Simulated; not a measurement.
## Decaying states in the gap of LaYSeO2

Aim: relax a made-up compound, LaYSeO2, and see how good a tunnel barrier it would be. It is built by putting La for part of the Y in the Y2SeO2 structure of space group P-3m1, with the volume rescaled by atomic radii. The parent structure comes from the Materials Project.

Program: an electronic-structure code. Level of theory: r2SCAN DFT, plane waves, PAW files, in the first sound run; inputs show where later runs differ. Results are calculated unless marked as measured.

The structure was built from a prototype and need not be the compound's stable phase.

### 1. Starting point

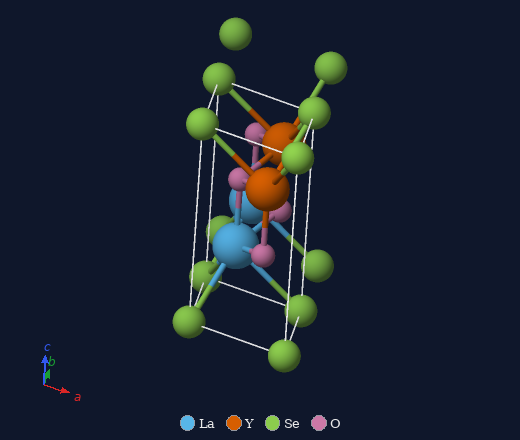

The cell as given, slightly off an axis (lanthanum blue, yttrium orange, selenium green, oxygen pink). 1×2×1 cells are drawn. Bonds to atoms that aren't drawn are left out. Some periodic images of atoms are drawn too.

As a file:

```cif
data_structure
_symmetry_space_group_name_H-M 'P 1'
_symmetry_Int_Tables_number 1
_cell_length_a 3.9018
_cell_length_b 3.9018
_cell_length_c 6.9259
_cell_angle_alpha 90.000
_cell_angle_beta 90.000
_cell_angle_gamma 120.000
_cell_volume 91.31
loop_
_atom_site_label
_atom_site_type_symbol
_atom_site_fract_x
_atom_site_fract_y
_atom_site_fract_z
_atom_site_occupancy
La1 La 0.33333 0.66667 0.29101 1
Y2 Y 0.66667 0.33333 0.70899 1
Se3 Se 0.00000 0.00000 0.00000 1
O4 O 0.33333 0.66667 0.62565 1
O5 O 0.66667 0.33333 0.37435 1
```

### 2. Relaxing the new crystal

The substituted atoms don't fit the parent's cell, so cell and atoms relax together. A small smearing keeps the run stable in case the gap closes on the way.

input.yaml

```yaml
crystal:
  lattice:
    - [3.9017952728, 0.0, 0.0]
    - [-1.9508976364, 3.3790538266, 0.0]
    - [0.0, 0.0, 6.9258715633]
  atoms:
    - { symbol: La, position: [0.3333333333, 0.6666666667, 0.29100557] }
    - { symbol: "Y", position: [0.6666666667, 0.3333333333, 0.70899443] }
    - { symbol: Se, position: [0.0, 0.0, 0.0] }
    - { symbol: O, position: [0.3333333333, 0.6666666667, 0.62565032] }
    - { symbol: O, position: [0.6666666667, 0.3333333333, 0.37434968] }
kpoints:
  mp_grid: { grid: [6, 6, 4] }
scf:
  occupations: { method: gaussian, width: 0.03 }
hamiltonian:
  xc: r2scan
output:
  forces: true
  stress: true
relax:
  f_tol: 0.02
  max_steps: 60
  cell: {}
```

The run is started by

```bash
$ dft run input.yaml --threads 2 --pin off --max-ram 4096MiB --backend cpu --events-out ev --progress --plain --runs-dir out
```

Numbers of over 12 decimals in the logs are rounded to 6 here.

What it wrote:

```text
Engine: dft, aarch64-unknown-linux-gnu
Pseudopotentials: kind: paw
Pseudopotential: La, paw, valence charge 11, recommended cutoff 500 eV (meta_gga), La.paw
Pseudopotential: Y, paw, valence charge 11, recommended cutoff 500 eV (meta_gga), Y.paw
Pseudopotential: Se, paw, valence charge 16, recommended cutoff 500 eV (meta_gga), Se.paw
Pseudopotential: O, paw, valence charge 6, recommended cutoff 500 eV (meta_gga), O.paw
Functional definition: r2SCAN
  parameter k0 = 0.174
  parameter k1 = 0.065
  parameter a1 = 4.9479
  exchange = r2scan_x(k0 = k0, k1 = k1, a1 = a1)
  correlation = r2scan_c
Crystal: 5 atoms, lattice volume = 91.313 Å³
Basis set: ecut = 500 eV, 2323 PW (Γ), exchange–correlation on 120×120×216 points (64 copies of the dense FFT grid, shifted against one another)
Bands: 30, of which v1, the nominal top of the filled ones, is band 25 counted from 1 (24 counted from 0)
Symmetry: 6 space group operations
Space group: P3m1 (ITA 156), of the structure as read, at distance tolerance 4.5e-5 Å
k-points: 24 of 144 (time reversal used)
Non-local potential: La, projectors of the file, l = 0: 3, l = 1: 2, l = 2: 2, l = 3: 3
Non-local potential: Y, projectors of the file, l = 0: 3, l = 1: 2, l = 2: 2, l = 3: 1
Non-local potential: Se, projectors of the file, l = 0: 2, l = 1: 2, l = 2: 3, l = 3: 1
Non-local potential: O, projectors of the file, l = 0: 2, l = 1: 2, l = 2: 1
PAW form: soft (Blöchl's): semilocal exchange-correlation on the pseudo side does not see the compensation charge
PAW frozen core: La, regenerated for the run's functional (the file was generated under x = pbe(κ = 0.804, μ = 0.219515), c = pbe(β = 0.066725))
PAW frozen core: Y, regenerated for the run's functional (the file was generated under x = pbe(κ = 0.804, μ = 0.219515), c = pbe(β = 0.066725))
PAW frozen core: Se, regenerated for the run's functional (the file was generated under x = pbe(κ = 0.804, μ = 0.219515), c = pbe(β = 0.066725))
PAW frozen core: O, regenerated for the run's functional (the file was generated under x = pbe(κ = 0.804, μ = 0.219515), c = pbe(β = 0.066725))
PAW one-centre angular grid: La, 974 points (default); XC on 160 Gauss nodes
PAW one-centre angular grid: Y, 590 points (default); XC on 160 Gauss nodes
PAW one-centre angular grid: Se, 590 points (default); XC on 160 Gauss nodes
PAW one-centre angular grid: O, 302 points (default); XC on 160 Gauss nodes
Initial density: superposition of atomic densities (neutral atoms: chi_scale 0, normalization atom), corrected by the library's trained network
Initial wavefunctions: pseudopotential atomic-orbital guess
Functional: x = r2scan, c = r2scan; τ floored in thin density (d = 2e-4 eV/Å³)
SCF iter   1: F=—  HF=-16751.074379 eV  |F-HF|=—  |Δ(HF+E_count)|=         —  Δρ=1.06e-2  dr2=1.49e-1  dr2_τ=1.62e-1  ethr=1.77e-3  ⟨swp⟩=6.4  Hψ=3359  notcnv=0
preconditioner: auto → Resta (q_TF=auto, 2.468 Å⁻¹)  ε∞=3.5  [insulator: Δε(μ)=2.755 eV  Ē_g=14.888 eV  σ=0.030 eV  W_gap=1.00  n_scr=22 (ndim 8)  ℏωp=23.3 eV  f_vac=0.017  D(μ)=0.00/eV (n_scr^D=0)  ε∞_Penn≈3.5]
SCF iter   2: F=—  HF=-16751.198338 eV  |F-HF|=—  |Δ(HF+E_count)|=   1.24e-1  Δρ=4.84e-3  dr2=1.54e-2  dr2_τ=3.43e-3  ethr=2.97e-4  ⟨swp⟩=3.3  Hψ=1477  notcnv=0  defer=24
SCF iter   3: F=—  HF=-16751.196281 eV  |F-HF|=—  |Δ(HF+E_count)|=   2.06e-3  Δρ=1.73e-3  dr2=2.42e-3  dr2_τ=2.35e-4  ethr=3.08e-5  ⟨swp⟩=4.1  Hψ=1301  notcnv=0  defer=1
automatic band count: iteration 3 solves 29 bands in place of 30: the levels show a gap, and the empty bands left out lie too high to hold charge; the band table lists the bands solved (type scf.n_extra_bands for more)
SCF iter   4: F=—  HF=-16751.196263 eV  |F-HF|=—  |Δ(HF+E_count)|=   1.80e-5  Δρ=6.53e-4  dr2=2.03e-4  dr2_τ=3.77e-5  ethr=4.84e-6  ⟨swp⟩=2.6  Hψ=1268  notcnv=0
SCF iter   5: F=—  HF=-16751.196316 eV  |F-HF|=—  |Δ(HF+E_count)|=   5.27e-5  Δρ=2.13e-4  dr2=4.00e-5  dr2_τ=4.55e-6  ethr=4.07e-7  ⟨swp⟩=2.1  Hψ=1177  notcnv=0
SCF iter   6: F=—  HF=-16751.196312 eV  |F-HF|=—  |Δ(HF+E_count)|=   4.12e-6  Δρ=6.01e-5  dr2=3.10e-6  dr2_τ=2.99e-7  ethr=8.01e-8  ⟨swp⟩=2.0  Hψ=1304  notcnv=0
SCF iter   7: F=—  HF=-16751.196313 eV  |F-HF|=—  |Δ(HF+E_count)|=   8.31e-7  Δρ=3.78e-5  dr2=1.18e-6  dr2_τ=1.44e-7  ethr=6.21e-9  ⟨swp⟩=2.0  Hψ=1055  notcnv=0
SCF iter   8: F=—  HF=-16751.196312 eV  |F-HF|=—  |Δ(HF+E_count)|=   1.73e-7  Δρ=9.69e-6  dr2=1.00e-7  dr2_τ=4.73e-9  ethr=2.35e-9  ⟨swp⟩=2.0  Hψ=1049  notcnv=0
SCF iter   9: F=-16751.196312 eV  HF=-16751.196312 eV  |F-HF|=7.42e-10  |Δ(HF+E_count)|=   9.87e-9  Δρ=2.09e-6  dr2=4.44e-9  dr2_τ=2.65e-10  ethr=2.00e-10  ⟨swp⟩=4.0  Hψ=2485  notcnv=0
SCF 1 converged in 9 iterations: F = -16751.196312 eV  dr2 = 4.44e-9
  greatest PAW one-centre occupation: 1.000 electrons in one spin orbital (limit 2), on the Se atom at site 2 (counted from 0), in its partial waves of l = 2
relax step   1: F+E_penalty+E_count = -16751.19631246 eV  Δ(F+E_penalty+E_count) = +0.000e0 eV  max|allowed force component| = 1.253e0 eV/Å  Δτ_max = 0.0000 Å  P = +6.055 GPa  Ω = 91.313 Å³  (9 SCF iters, dr2 threshold 1.00e-7 eV, accepted)
Crystal: 5 atoms, lattice volume = 96.457 Å³
Basis set: ecut = 500 eV, 2443 PW (Γ), exchange–correlation on 120×120×216 points (64 copies of the dense FFT grid, shifted against one another)
Initial density: handed on by an earlier stage of this run
Initial wavefunctions: those handed on with the density
iter 1 solved again at ethr=5.67e-4 eV; its pass at ethr=3.10e-3 eV (dr2=2.83e-1 eV) is discarded
SCF iter   1: F=—  HF=-16750.988046 eV  |F-HF|=—  |Δ(HF+E_count)|=         —  Δρ=1.32e-2  dr2=2.86e-1  dr2_τ=9.62e-1  ethr=5.67e-4  ⟨swp⟩=1.0  Hψ=4758  notcnv=0
automatic band count: iteration 1 solves 29 bands in place of 30: the levels show a gap, and the empty bands left out lie too high to hold charge; the band table lists the bands solved (type scf.n_extra_bands for more)
preconditioner: auto → Resta (q_TF=auto, 2.445 Å⁻¹)  ε∞=3.6  [insulator: Δε(μ)=2.885 eV  Ē_g=14.111 eV  σ=0.030 eV  W_gap=1.00  n_scr=22 (ndim 8)  ℏωp=22.7 eV  f_vac=0.032  D(μ)=0.00/eV (n_scr^D=0)  ε∞_Penn≈3.6]
SCF iter   2: F=—  HF=-16751.321054 eV  |F-HF|=—  |Δ(HF+E_count)|=   3.33e-1  Δρ=6.04e-3  dr2=3.16e-2  dr2_τ=1.99e-3  ethr=5.67e-4  ⟨swp⟩=4.8  Hψ=1538  notcnv=0
SCF iter   3: F=—  HF=-16751.316861 eV  |F-HF|=—  |Δ(HF+E_count)|=   4.19e-3  Δρ=2.37e-3  dr2=5.87e-3  dr2_τ=6.87e-4  ethr=6.32e-5  ⟨swp⟩=3.6  Hψ=1567  notcnv=0
SCF iter   4: F=—  HF=-16751.316463 eV  |F-HF|=—  |Δ(HF+E_count)|=   3.98e-4  Δρ=8.02e-4  dr2=7.44e-4  dr2_τ=7.61e-5  ethr=1.17e-5  ⟨swp⟩=2.4  Hψ=1143  notcnv=0
[...]
SCF iter   1: F=—  HF=-16751.397096 eV  |F-HF|=—  |Δ(HF+E_count)|=         —  Δρ=5.43e-3  dr2=3.66e-2  dr2_τ=1.85e-1  ethr=7.25e-5  ⟨swp⟩=2.0  Hψ=4348  notcnv=0
automatic band count: iteration 1 solves 29 bands in place of 30: the levels show a gap, and the empty bands left out lie too high to hold charge; the band table lists the bands solved (type scf.n_extra_bands for more)
preconditioner: auto → Resta (q_TF=auto, 2.449 Å⁻¹)  ε∞=3.6  [insulator: Δε(μ)=2.571 eV  Ē_g=14.013 eV  σ=0.030 eV  W_gap=1.00  n_scr=22 (ndim 8)  ℏωp=22.8 eV  f_vac=0.020  D(μ)=0.00/eV (n_scr^D=0)  ε∞_Penn≈3.6]
SCF iter   2: F=—  HF=-16751.391120 eV  |F-HF|=—  |Δ(HF+E_count)|=   5.98e-3  Δρ=2.52e-3  dr2=5.55e-3  dr2_τ=2.85e-4  ethr=7.25e-5  ⟨swp⟩=4.1  Hψ=1343  notcnv=0
SCF iter   3: F=—  HF=-16751.390240 eV  |F-HF|=—  |Δ(HF+E_count)|=   8.80e-4  Δρ=8.04e-4  dr2=5.74e-4  dr2_τ=8.31e-5  ethr=1.11e-5  ⟨swp⟩=2.8  Hψ=1430  notcnv=0
SCF iter   4: F=—  HF=-16751.390241 eV  |F-HF|=—  |Δ(HF+E_count)|=   1.36e-6  Δρ=2.71e-4  dr2=6.34e-5  dr2_τ=8.21e-6  ethr=1.15e-6  ⟨swp⟩=2.0  Hψ=1055  notcnv=0
SCF iter   5: F=—  HF=-16751.390270 eV  |F-HF|=—  |Δ(HF+E_count)|=   2.90e-5  Δρ=9.65e-5  dr2=7.64e-6  dr2_τ=4.28e-7  ethr=1.27e-7  ⟨swp⟩=2.0  Hψ=1296  notcnv=0
SCF iter   6: F=—  HF=-16751.390272 eV  |F-HF|=—  |Δ(HF+E_count)|=   1.50e-6  Δρ=2.08e-5  dr2=6.59e-7  dr2_τ=3.48e-8  ethr=1.53e-8  ⟨swp⟩=2.0  Hψ=936  notcnv=0
SCF iter   7: F=-16751.390272 eV  HF=-16751.390272 eV  |F-HF|=4.43e-8  |Δ(HF+E_count)|=   2.28e-9  Δρ=9.44e-6  dr2=1.27e-7  dr2_τ=6.75e-9  ethr=1.00e-9  ⟨swp⟩=4.0  Hψ=2592  notcnv=0
SCF 3 converged in 7 iterations: F = -16751.390272 eV  dr2 = 1.27e-7
relax step   3: F+E_penalty+E_count = -16751.39027175 eV  Δ(F+E_penalty+E_count) = -7.356e-2 eV  max|allowed force component| = 2.583e-1 eV/Å  Δτ_max = 0.0782 Å  P = -0.220 GPa  Ω = 95.471 Å³  energy of the carried Pulay correction = -1.377e-3 eV  (7 SCF iters, dr2 threshold 5.00e-7 eV, accepted)
[...]
relax step   4: F+E_penalty+E_count = -16751.39719661 eV  Δ(F+E_penalty+E_count) = -6.925e-3 eV  max|allowed force component| = 1.344e-1 eV/Å  Δτ_max = 0.0181 Å  P = -0.101 GPa  Ω = 95.307 Å³  energy of the carried Pulay correction = -1.324e-3 eV  (5 SCF iters, dr2 threshold 5.00e-7 eV, accepted)
[...]
relax step   5: F+E_penalty+E_count = -16751.39805249 eV  Δ(F+E_penalty+E_count) = -8.559e-4 eV  max|allowed force component| = 5.214e-2 eV/Å  Δτ_max = 0.0137 Å  P = +0.297 GPa  Ω = 95.102 Å³  energy of the carried Pulay correction = -1.257e-3 eV  (5 SCF iters, dr2 threshold 5.00e-7 eV, accepted)
[...]
relax step   6: F+E_penalty+E_count = -16751.39845528 eV  Δ(F+E_penalty+E_count) = -4.028e-4 eV  max|allowed force component| = 1.410e-2 eV/Å  Δτ_max = 0.0037 Å  P = +0.043 GPa  Ω = 95.273 Å³  energy of the carried Pulay correction = -1.313e-3 eV  (4 SCF iters, dr2 threshold 3.25e-7 eV, accepted)
[...]
relax step   7: F+E_penalty+E_count = -16751.39846953 eV  Δ(F+E_penalty+E_count) = -1.426e-5 eV  max|allowed force component| = 3.041e-3 eV/Å  Δτ_max = 0.0009 Å  P = -0.002 GPa  Ω = 95.315 Å³  energy of the carried Pulay correction = -1.326e-3 eV  (5 SCF iters, dr2 threshold 9.41e-9 eV, accepted)
Initial wavefunctions: pseudopotential atomic-orbital guess (no wavefunctions were taken with the density)
iter 1 solved again at ethr=5.99e-9 eV; its pass at ethr=3.10e-3 eV (dr2=3.00e-6 eV) is discarded
SCF iter   1: F=—  HF=-16751.399515 eV  |F-HF|=—  |Δ(HF+E_count)|=         —  Δρ=1.92e-4  dr2=1.28e-6  dr2_τ=4.34e-6  ethr=5.99e-9  ⟨swp⟩=4.2  Hψ=5634  notcnv=0
preconditioner: auto → Resta (q_TF=auto, 2.450 Å⁻¹)  ε∞=3.6  [insulator: Δε(μ)=2.712 eV  Ē_g=14.235 eV  σ=0.030 eV  W_gap=1.00  n_scr=22 (ndim 8)  ℏωp=22.8 eV  f_vac=0.022  D(μ)=0.00/eV (n_scr^D=0)  ε∞_Penn≈3.6]
SCF iter   2: F=—  HF=-16751.399660 eV  |F-HF|=—  |Δ(HF+E_count)|=   1.45e-4  Δρ=9.78e-5  dr2=3.63e-7  dr2_τ=3.38e-6  ethr=2.57e-9  ⟨swp⟩=2.0  Hψ=1080  notcnv=0
SCF iter   3: F=—  HF=-16751.399699 eV  |F-HF|=—  |Δ(HF+E_count)|=   3.92e-5  Δρ=1.38e-5  dr2=1.35e-7  dr2_τ=2.59e-8  ethr=7.27e-10  ⟨swp⟩=2.0  Hψ=1167  notcnv=0
SCF iter   4: F=—  HF=-16751.399700 eV  |F-HF|=—  |Δ(HF+E_count)|=   4.37e-8  Δρ=2.12e-6  dr2=2.67e-9  dr2_τ=5.26e-10  ethr=2.69e-10  ⟨swp⟩=2.0  Hψ=1048  notcnv=0
SCF iter   5: F=—  HF=-16751.399700 eV  |F-HF|=—  |Δ(HF+E_count)|=  3.35e-10  Δρ=6.21e-7  dr2=3.03e-10  dr2_τ=5.77e-11  ethr=5.35e-12  ⟨swp⟩=2.0  Hψ=1161  notcnv=0
SCF iter   6: F=—  HF=-16751.399700 eV  |F-HF|=—  |Δ(HF+E_count)|=  2.04e-10  Δρ=3.14e-7  dr2=8.15e-11  dr2_τ=1.11e-11  ethr=1.00e-12  ⟨swp⟩=5.0  Hψ=2840  notcnv=0
SCF iter   7: F=-16751.399700 eV  HF=-16751.399700 eV  |F-HF|=3.64e-12  |Δ(HF+E_count)|=  3.64e-12  Δρ=1.18e-7  dr2=1.03e-11  dr2_τ=1.34e-12  ethr=1.00e-12  ⟨swp⟩=4.0  Hψ=2373  notcnv=0
SCF 8 converged in 7 iterations: F = -16751.399700 eV  dr2 = 1.03e-11
relax step   8: F+E_penalty+E_count = -16751.39969953 eV  Δ(F+E_penalty+E_count) = -1.230e-3 eV  max|allowed force component| = 2.912e-3 eV/Å  Δτ_max = 0.0000 Å  P = -0.010 GPa  Ω = 95.315 Å³  stress off target by 1.01e-2 GPa  SCF on the basis re-selected at this cell (its energy is not comparable with the rows above)  (7 SCF iters)
basis re-selected at this cell: Δ(F+E_penalty+E_count) = -1.230e-3 eV, ΔP = -0.008 GPa vs the last step (what re-selecting the basis moved, of the pressure what is left beyond the Pulay correction that the steps carried, after the strain that the cell walked since its last selection, with what the two solves' SCF thresholds leave and, on support functions, any second-order correction that the steps lacked; it is no m [...]
SCF converged after 7 iterations
Free energy (F): -16751.399700 eV
Harris-Foulkes:  -16751.399700 eV  (|F-HF|=3.64e-12)
Internal energy: -16751.399700 eV  (E = F + TS)
E sigma→0 (E₀):  -16751.399700 eV
Fermi energy:    10.985651 eV
--- Per-component energies (eV) ---
  E_band       = -494.825817
  E_kinetic    = 971.852631
  E_local      = -3951.286948  (includes V_loc(G=0)·N_el)
  E_nonlocal   = -357.934034
  E_hartree    = 1743.869561
  E_xc         = -550.375782
  E_vxc        = -706.280601  (∫ρ·V_xc dr)
  E_paw        = -10523.588752  (= ΣΔE_a)
  E_vpaw       = 21.950986  (= ΣTr[D̂ρ^β])
  E_aug_tail   = 0.001811  (compensation charges beyond the density's cutoff)
  E_vtau       = 39.131247  (kinetic-family band-sum trace: ∫τ·v_τ [+ j·A + Jᵃ·Aᵃ] dr)
  E_ewald      = -4082.024093
  E_core_change = -1.914093  (= ΣΔE_core)
  E_smearing   = -0.000000  (= −TS)
  E_closure    = -0.000000  (closes the sum)
  Σ components = -16751.399700   (vs F -16751.399700, Δ=0.00e0)
--- Forces (eV/Å), atoms counted from 1 ---
  atom   1  La     0.00000000     0.00000000    -0.00291738
  atom   2  Y     -0.00000000    -0.00000000    -0.00052828
  atom   3  Se     0.00000000    -0.00000000     0.00129010
  atom   4  O      0.00000000     0.00000000     0.00213626
  atom   5  O     -0.00000000    -0.00000000    -0.00000745
  max |Σ_I F_I| component: 2.68e-5 eV/Å
--- Stress (GPa, compression-positive) ---
       -0.010131       0.000000      -0.000000
        0.000000      -0.010131      -0.000000
       -0.000000      -0.000000      -0.009810
  P = ⅓ Tr σ = -0.0100 GPa (-0.100 kbar)
--- Relaxed structure (7 steps of the walk, 7 accepted, 1 SCFs on fresh bases) ---
  F+E_penalty+E_count = -16751.39969953 eV   max|allowed force component| = 2.912e-3 eV/Å   (the final SCF, on the basis selected at the relaxed cell)
  cell:  # Å, volume = 95.3150 Å³
    - [3.971157, 0, 0]
    - [-1.985578, 3.439122, 3.1832797804906004e-18]
    - [0, 6.524603643818244e-18, 6.979057]
  atoms:
    - { symbol: La, position: [0.333333, 0.666667, 0.288230] }
    - { symbol: Y, position: [0.666667, 0.333333, 0.708541] }
    - { symbol: Se, position: [-5.463447674966292e-19, -1.0926895349932586e-18, -0.014406] }
    - { symbol: O, position: [0.333333, 0.666667, 0.632330] }
    - { symbol: O, position: [0.666667, 0.333333, 0.385304] }
```

Wall time 59 s (2 threads of Arm Neoverse V2, shared host); peak memory 0.59 GiB; 1.9 min of CPU time.

Step by step:

| step | energy less that of the first step (eV) | largest force component (eV/Å) | pressure (GPa) | volume (Å³) |
| --- | --- | --- | --- | --- |
| 1 | 0.0000 | 1.2525 | 6.06 | 91.31 |
| 2 | -0.1204 | 1.0082 | -1.64 | 96.46 |
| 3 | -0.1940 | 0.2583 | -0.22 | 95.47 |
| 4 | -0.2009 | 0.1344 | -0.10 | 95.31 |
| 5 | -0.2017 | 0.0521 | 0.30 | 95.10 |
| 6 | -0.2021 | 0.0141 | 0.04 | 95.27 |
| 7 | -0.2022 | 0.0030 | 0.00 | 95.32 |
| 8* | -0.2034 | 0.0029 | -0.01 | 95.32 |

Relaxation steps marked * repeat the geometry before them on a plane-wave basis chosen anew for their cell, so energy and pressure can jump there.

The run keeps the 6 symmetry operations that it works with, so distortions that break them were not tested.

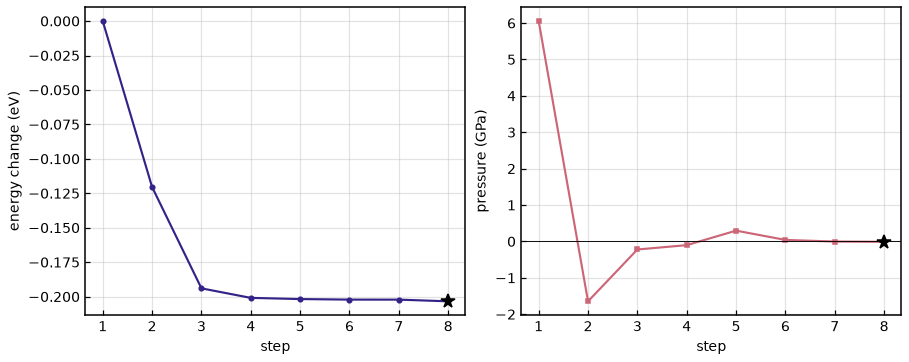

Energy and pressure along the relaxation. Stars mark steps on a basis chosen anew.

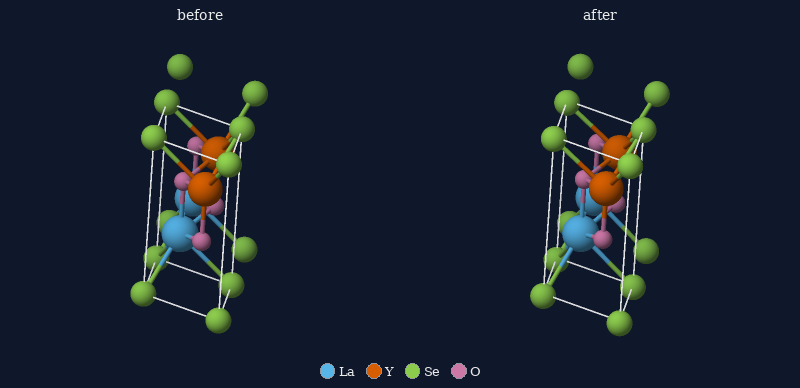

The structure before and after the relaxation, drawn at the same scale. Bonds to atoms that aren't drawn are left out.

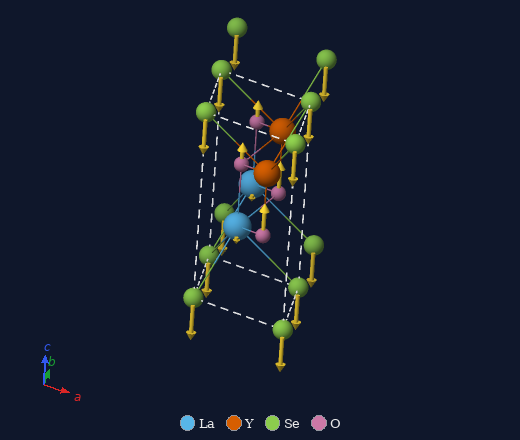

Displacements in the relaxation, exaggerated, measured against the changing cell; the longest in the cell stands for 0.10 Å. Bonds to atoms that aren't drawn are left out. 1×2×1 cells are drawn. Some periodic images of atoms are drawn too.

| conventional cell, symmetrised | before | after | change |
| --- | --- | --- | --- |
| a (Å) | 3.902 | 3.971 | +1.8 % |
| b (Å) | 3.902 | 3.971 | +1.8 % |
| c (Å) | 6.926 | 6.979 | +0.8 % |
| volume (Å³/atom) | 18.26 | 19.06 | +4.4 % |

The atoms that moved most (Å, as changes of fractional coordinates times the final cell):

| atom | dx | dy | dz | length |
| --- | --- | --- | --- | --- |
| Se3 | 0.000 | 0.000 | -0.101 | 0.101 |
| O5 | 0.000 | 0.000 | 0.076 | 0.076 |
| O4 | 0.000 | 0.000 | 0.047 | 0.047 |
| La1 | 0.000 | 0.000 | -0.019 | 0.019 |

The relaxed structure:

```cif
data_structure
_symmetry_space_group_name_H-M 'P 1'
_symmetry_Int_Tables_number 1
_cell_length_a 3.9712
_cell_length_b 3.9712
_cell_length_c 6.9791
_cell_angle_alpha 90.000
_cell_angle_beta 90.000
_cell_angle_gamma 120.000
_cell_volume 95.32
loop_
_atom_site_label
_atom_site_type_symbol
_atom_site_fract_x
_atom_site_fract_y
_atom_site_fract_z
_atom_site_occupancy
La1 La 0.33333 0.66667 0.28823 1
Y2 Y 0.66667 0.33333 0.70854 1
Se3 Se 0.00000 0.00000 0.98559 1
O4 O 0.33333 0.66667 0.63233 1
O5 O 0.66667 0.33333 0.38530 1
```

This step gave:

* free energy: -16751.3997 eV
* Fermi energy: 10.99 eV
* pressure: -0.01002 GPa

The largest force component on a free atom ends at 0.0029 eV/Å.

(Continued in part 2 of 3.)

[Logs are printed without paths, hosts, clocks, repeated set-up lines and the standing remarks that a program may print on its own settings, such as how far it seeks lower states.]

[Hosts, paths, dates, database ids (printed as entryN), source tags and the programs' standing remarks are cut or masked in the printed files.]
